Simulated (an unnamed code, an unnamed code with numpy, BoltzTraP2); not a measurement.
## K3TeBr (invented, antiperovskite type): Seebeck coefficient, 600 K against p-type doping, fitted and tested on a withheld row

System: K3TeBr (invented, antiperovskite type), 1 Br, 1 Te and 3 K in the cell, space group Pm-3m. Cell as run: a = 6.355, b = 6.355, c = 6.355 Å, angles 90.0, 90.0, 90.0°, 5 atoms. From the study “K3TeBr (invented, antiperovskite type): band edges, effective masses and transport”.

Method: DFT LDA, scalar-relativistic, plane waves, PAW (unnamed code). Settings shared by all rows: cutoff 420 eV. The valence top is 3-fold degenerate, so holes have several branches whose masses depend on direction. Spin–orbit coupling, left out here, would split a branch off, which lowers the hole density of states and the p-type Seebeck coefficient. Semilocal functionals usually give gaps that are too small, and light masses that are too light along with them. Spin–orbit coupling is left out, which can shift and split bands of the heavier elements. The structure was built on a prototype and is not known to exist; its stability against other structures was not tested.

Boltzmann transport in rigid bands with a constant relaxation time, without phonon drag. Mean of the diagonal.

Computed values, one withheld:

```tsv
p-type doping (cm⁻³)	Seebeck coefficient, 600 K (μV/K)
1.000e17	986.1
1.000e18	787.7
3.000e18	693.0
1.000e19	589.4
3.000e19	494.9
1.000e20	?
3.000e20	298.7
1.000e21	199.4
```

**Question.** Choose a law, fit it, and give the withheld Seebeck coefficient, 600 K (p-type doping = 1.000e20 cm⁻³).

**Law.** For a non-degenerate semiconductor the Seebeck coefficient moves by (k/e) ln 10 = 198 μV/K for each decade of carriers, a straight line in log10 n. Only rows with |S| over 200 μV/K (a picked bound, near the onset of degeneracy) and past any maximum of |S| are used. In symbols, S = c0 + c1 log10 n, with Seebeck coefficient, 600 K in μV/K.

**Fit.** Least squares on 6 rows: the means are 18.7385 for log10 n and 641.633 for the value; the sums about the means are Sxx = 7.27229 and Sxy = -1438.37. So c1 = Sxy/Sxx = -197.788 and c0 = 641.633 − c1 × 18.7385 = 4347.88.

```tsv
p-type doping (cm⁻³)	log10 n	computed	fit	computed − fit
1.000e17	17	986.1	985.48	0.62
1.000e18	18	787.7	787.70	0.00
3.000e18	18.477	693.0	693.35	-0.35
1.000e19	19	589.4	589.91	-0.51
3.000e19	19.477	494.9	495.56	-0.66
3.000e20	20.477	298.7	297.78	0.92
```

The slope is -198 μV/K a decade, 100 % of the non-degenerate 198.

**Prediction.** At p-type doping = 1.000e20 cm⁻³, log10 n = 20, so the law predicts 392.12 μV/K. The computed value is 391.7 μV/K, 0.42 below the prediction (0.1 % of it). The row lies between fitted rows, so this is an interpolation. The miss is smaller than the rms residual of the fit, 0.59.

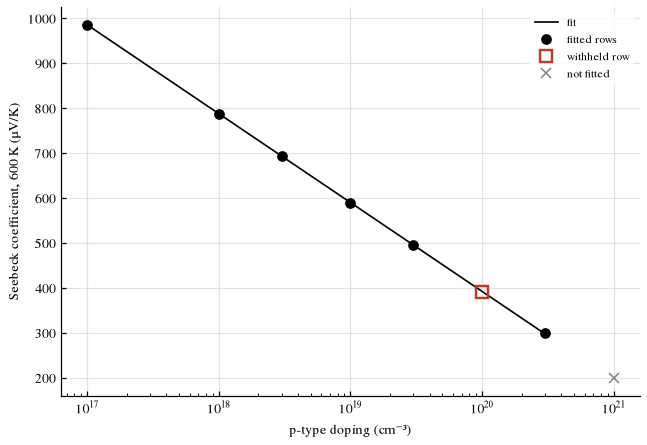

The rows, the fitted law and the withheld row.

Measured cost of this study's runs, whether or not they are used above (unnamed code, LDA, K3TeBr, 5 atoms, k-mesh 4×4×4, cutoff 420 eV), all on 4 threads of AMD EPYC 9R45 (Zen 5), shared host:

| run | dense mesh | runs | wall time |
| --- | --- | --- | --- |
| SCF | – | 1 | 0.75 s |
| cell relaxation | – | 3 | 1.3 to 4.4 s each |
| SCF, dense-mesh levels and bands, from a saved state | 8×8×8 | 1 | 2.4 s |
| SCF and states at listed k-points, from a saved state | – | 1 | 4.2 s |

[Launcher and loader lines and one remark on files are left out of these logs.]

[Logs are printed without paths, hosts, clocks, repeated set-up lines and the standing remarks that a program may print on its own settings, such as how far it seeks lower states.]

[Hosts, paths, dates, database ids (printed as entryN), source tags and the programs' standing remarks are cut or masked in the printed files.]
